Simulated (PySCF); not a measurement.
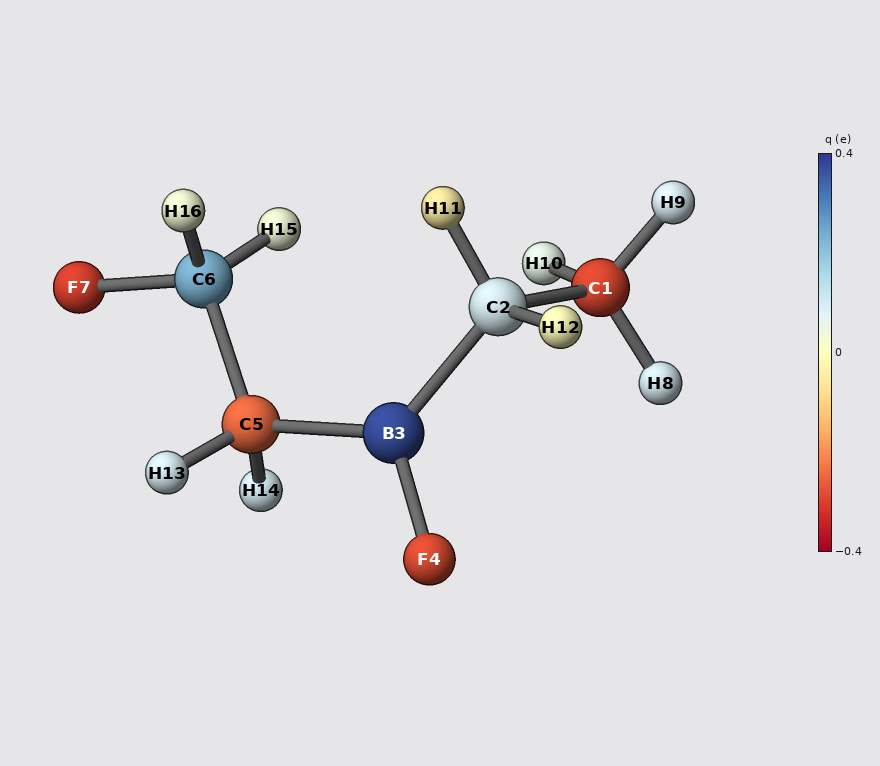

Atoms are coloured by their ESP-fitted charges. Computed geometry: GFN2-xTB optimisation. No frequency run is at hand to confirm it as a minimum. Level of theory: PBE0/pcSseg-1, gas phase (PySCF 2.14.0).

Give the ESP-fitted charges atom by atom.

| atom | value (e) |
| --- | --- |
| C1 | −0.28 |
| C2 | 0.09 |
| B3 | 0.36 |
| F4 | −0.28 |
| C5 | −0.24 |
| C6 | 0.22 |
| F7 | −0.29 |
| H8 | 0.09 |
| H9 | 0.08 |
| H10 | 0.06 |
| H11 | −0.04 |
| H12 | −0.01 |
| H13 | 0.08 |
| H14 | 0.09 |
| H15 | 0.03 |
| H16 | 0.03 |

The geometry is semi-empirical. Around B such bond lengths and angles can be off by a tenth of an ångström or more and by several degrees, and values that hang on the shape move with them.

Cost: the PBE0/pcSseg-1 NMR shielding run behind this (16 atoms in its input) took 16 s of wall time on one thread of Arm Neoverse V2, with a peak memory of 0.74 GiB. The host was shared, so the time is rough.
